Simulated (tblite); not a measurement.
# C3HF2: geometry relaxation

- system: C3HF2, multiplicity 2, SMILES C#C[C](F)F
- method: GFN2-xTB geometry optimisation, gas phase (tblite 0.8.0)

It belongs to a series of runs on one base structure; here: X = H replaced by ethynyl.

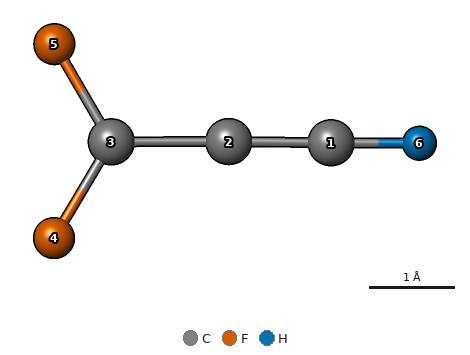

**Figure 1.** The structure as given in the input (ball-and-stick view, seen on its broad side; atoms are numbered from 1 in the order of the input).

The input
```
{"job": {"kind": "relax", "xc": "GFN2-xTB", "basis": "xTB"}, "charge": 0, "multiplicity": 2}
C      1.515500    -0.337700     0.287700
C      0.336200    -0.071500     0.153900
C     -1.022900     0.225200     0.019900
F     -1.949100    -0.452300     0.717500
F     -1.413000     1.203400    -0.824300
H      2.536300    -0.565200     0.396800
```

The first line tells a small driver script what to run in tblite; the rest is the geometry in Å.

Launch command:
```bash
OMP_NUM_THREADS=1 python <driver script> task.json out
```

What the program printed
```
step      E/eV     max force
  0    -442.19004    1.731
  1    -442.24507    1.412
  2    -442.26876    2.130
  3    -442.29352    0.333
  4    -442.29726    0.208
  5    -442.30119    0.270
  6    -442.30277    0.152
  7    -442.30318    0.030
  8    -442.30321    0.006
```

Trajectory as extended XYZ (Å, eV, eV/Å), 9 frames, from step=0 to step=8
```
6
Properties=species:S:1:pos:R:3:forces:R:3 step=0 energy=-442.19004
C     1.5155   -0.3377    0.2877   -0.1740   0.0400  -0.0240
C     0.3362   -0.0715    0.1539   -1.2770   0.2250  -0.0620
C    -1.0229    0.2252    0.0199    1.7160  -0.2250   0.0310
F    -1.9491   -0.4523    0.7175    0.1560   0.7320  -0.6760
F    -1.4130    1.2034   -0.8243   -0.3160  -0.8020   0.7510
H     2.5363   -0.5652    0.3968   -0.1060   0.0290  -0.0190
6
Properties=species:S:1:pos:R:3:forces:R:3 step=1 energy=-442.24507
C     1.5130   -0.3371    0.2873   -1.2070   0.2720  -0.1390
C     0.3179   -0.0683    0.1530    1.3550  -0.3440   0.2000
C    -0.9983    0.2220    0.0204    0.0380   0.0090  -0.0170
F    -1.9469   -0.4418    0.7078    0.2300   0.6620  -0.6190
F    -1.4175    1.1920   -0.8136   -0.2580  -0.6370   0.5980
H     2.5348   -0.5648    0.3965   -0.1570   0.0380  -0.0230
6
Properties=species:S:1:pos:R:3:forces:R:3 step=2 energy=-442.26876
C     1.4924   -0.3325    0.2849    2.0680  -0.4610   0.2220
C     0.3231   -0.0708    0.1553   -0.4010   0.0720  -0.0220
C    -0.9768    0.2194    0.0205   -0.7740   0.0700   0.0070
F    -1.9414   -0.4227    0.6901    0.0680   0.3240  -0.2990
F    -1.4253    1.1724   -0.7953   -0.2270  -0.1680   0.1720
H     2.5311   -0.5638    0.3959   -0.7340   0.1630  -0.0810
6
Properties=species:S:1:pos:R:3:forces:R:3 step=3 energy=-442.29352
C     1.5058   -0.3354    0.2863    0.1630  -0.0360   0.0150
C     0.3256   -0.0718    0.1562    0.2590  -0.0700   0.0480
C    -0.9829    0.2200    0.0205    0.1170  -0.0640   0.0430
F    -1.9394   -0.4155    0.6835   -0.2540   0.0770  -0.0460
F    -1.4291    1.1668   -0.7899   -0.3120   0.0990  -0.0600
H     2.5231   -0.5620    0.3950    0.0260  -0.0060   0.0000
6
Properties=species:S:1:pos:R:3:forces:R:3 step=4 energy=-442.29726
C     1.5095   -0.3363    0.2866   -0.0030   0.0010  -0.0030
C     0.3293   -0.0729    0.1570    0.1360  -0.0390   0.0310
C    -0.9808    0.2189    0.0211    0.0550   0.0030  -0.0110
F    -1.9429   -0.4130    0.6815   -0.1770   0.0750  -0.0510
F    -1.4345    1.1671   -0.7897   -0.2070   0.0040   0.0150
H     2.5225   -0.5619    0.3949    0.1960  -0.0440   0.0180
6
Properties=species:S:1:pos:R:3:forces:R:3 step=5 energy=-442.30119
C     1.5147   -0.3374    0.2871   -0.0460   0.0110  -0.0070
C     0.3346   -0.0747    0.1585   -0.0510   0.0120   0.0020
C    -0.9772    0.2182    0.0213   -0.0480   0.0370  -0.0310
F    -1.9498   -0.4067    0.6764   -0.0570   0.0410  -0.0330
F    -1.4453    1.1652   -0.7870   -0.0600  -0.0410   0.0420
H     2.5261   -0.5627    0.3951    0.2620  -0.0590   0.0270
6
Properties=species:S:1:pos:R:3:forces:R:3 step=6 energy=-442.30277
C     1.5176   -0.3380    0.2873   -0.0220   0.0050  -0.0040
C     0.3367   -0.0754    0.1594   -0.0770   0.0230  -0.0070
C    -0.9765    0.2183    0.0210   -0.0570   0.0300  -0.0230
F    -1.9545   -0.4029    0.6734    0.0000   0.0150  -0.0150
F    -1.4521    1.1640   -0.7853    0.0090  -0.0400   0.0340
H     2.5318   -0.5640    0.3956    0.1470  -0.0340   0.0150
6
Properties=species:S:1:pos:R:3:forces:R:3 step=7 energy=-442.30318
C     1.5186   -0.3382    0.2873   -0.0040   0.0010  -0.0020
C     0.3367   -0.0754    0.1596   -0.0270   0.0130  -0.0030
C    -0.9772    0.2187    0.0207   -0.0170   0.0050  -0.0050
F    -1.9563   -0.4015    0.6723    0.0050   0.0010  -0.0020
F    -1.4544    1.1633   -0.7845    0.0140  -0.0130   0.0090
H     2.5357   -0.5649    0.3960    0.0290  -0.0080   0.0030
6
Properties=species:S:1:pos:R:3:forces:R:3 step=8 energy=-442.30321
C     1.5184   -0.3382    0.2873    0.0000   0.0000  -0.0020
C     0.3363   -0.0752    0.1595   -0.0020   0.0060   0.0010
C    -0.9775    0.2188    0.0207   -0.0020  -0.0020   0.0010
F    -1.9563   -0.4016    0.6724   -0.0020   0.0000  -0.0010
F    -1.4541    1.1633   -0.7845    0.0050  -0.0030   0.0010
H     2.5363   -0.5650    0.3961    0.0010  -0.0020   0.0000
```

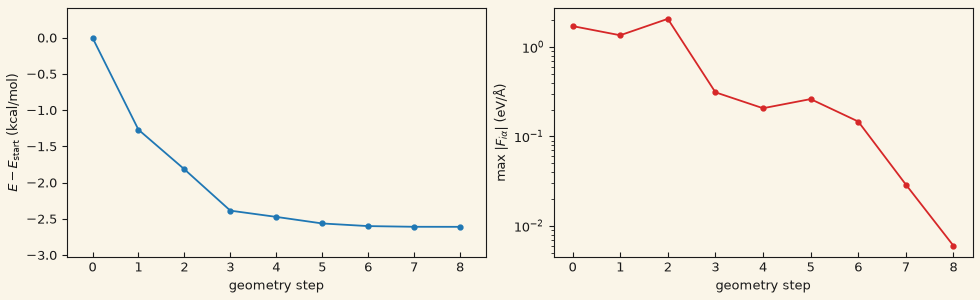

**Figure 2.** Progress of the relaxation, step by step (steps are counted from 0).

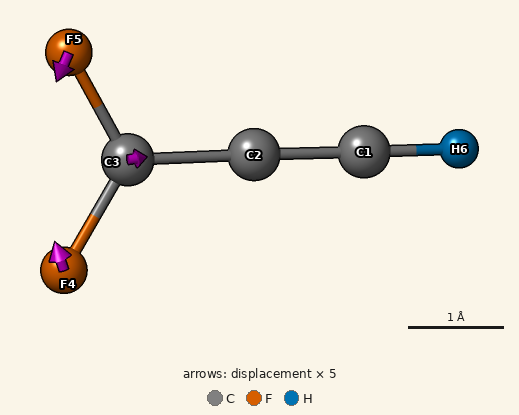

**Figure 3.** The starting structure with the displacements as pink arrows, magnified 5 times (ball-and-stick view, seen at a tilt). The two geometries are laid on each other by the best rigid fit. After 8 geometry steps the energy has fallen by 2.61 kcal/mol. Largest force component: 1.7 eV/Å at the start, 0.006 eV/Å at the end. The atom that moves furthest after the best rigid fit is F5 (0.070 Å). By element the largest moves are F 0.070 Å, C 0.046 Å, H 0.001 Å. Distances before and after: C2–C3 1.398 → 1.353 Å, C3–F5 1.350 → 1.330 Å, C3–F4 1.343 → 1.330 Å. Among the angles that change: F4–C3–F5 119.4° → 111.4°, C2–C3–F5 119.7° → 124.4°, C2–C3–F4 120.9° → 124.3°. (Atoms are counted from 1 in the order of the input.)

Key numbers

```csv
quantity,value
outcome,converged
total energy,−442.3032 eV
hardware,"1 CPU thread, shared host"
peak memory,0.18 GiB
```

Cost: the GFN2-xTB geometry optimisation behind this (6 atoms in its input) took 0.13 s of wall time on one thread of Intel Xeon at 2.5 GHz. The machine was shared with other jobs, which can slow a run.
